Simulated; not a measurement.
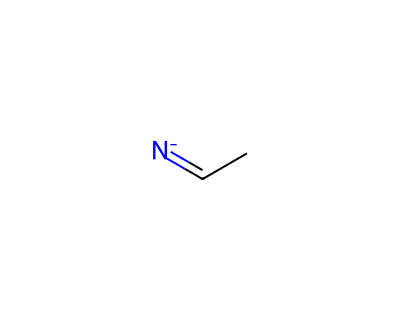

Source: calculation with the program.

A structural formula. Charge −1, singlet.

Transcribe the drawing into SMILES.

CC=[N-]

Give the formula, hydrogens included.

C2H4N, charge -1.

An optimisation with PBE0-D4/def2-TZVPD gave a structure of which point group?

Cs.

The PBE0-D4/def2-TZVPD relaxation behind this (7 atoms in its input) needed 18 s (wall time) on 2 threads of Arm Neoverse V1. The host was shared, so the time is rough. The program was a development build.
